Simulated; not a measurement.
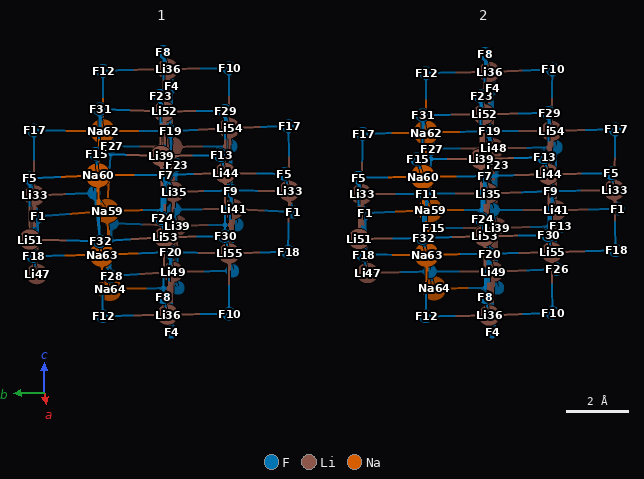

Two geometries of solid F32Li26Na6 (a generated structure, set up in P1), drawn at one scale. One is the start of a relaxation, the other its converged end. Style: ball-and-stick. Shown: the atoms within 5.0 Å of the atom that moves most (axes of the cell of the calculation (origin shifted)), from a free direction.

Theory: DFT, PBEsol, PAW, plane waves. (plane-wave cutoff 420 eV; k-point mesh 1 × 1 × 1; mesh shifted by (0.25, 0.25, 0.25); no spin polarisation; cell relaxed at fixed shape; force threshold 0.03 eV/Å; at most 80 steps)

Which geometry has the lower energy?

Answer. Structure 1 is the relaxed one. After 9 geometry steps the energy has fallen by 26.4 meV per atom. The largest force component goes from 1.2 to 0.0012 eV/Å. The pressure goes from 2.55 to 0.05 GPa. A Li atom moves most relative to the cell: 0.29 Å roughly along −b. By element the largest moves are Li 0.29 Å, F 0.26 Å, Na 0.05 Å. Cell: a = b = c 8.252 → 8.323 Å (+0.9 %). Volume +2.6 %. Some distances before and after: F–Li 2.028 → 2.590 Å, F–Li 2.034 → 2.412 Å, Li–Na 2.857 → 3.141 Å, Li–Na 2.881 → 3.113 Å. Bond angles that change, for instance: Na–F–Na 179.1° → 165.7°, Na–F–Na 178.7° → 165.4°, Li–F–Na 90.3° → 100.2°. The space group stays P1 (No. 1).

Timing: the run behind this (64 atoms in its input) took 17 s (wall time) on one NVIDIA GB300 GPU, with 8 threads of Arm Neoverse V2. Command: `dft run in.yaml --threads 8 --pin off --max-ram 118750MiB --runs-dir r --events-out ev --progress --plain --backend cuda --devices 0,`. The host was shared, and the program was a development build.
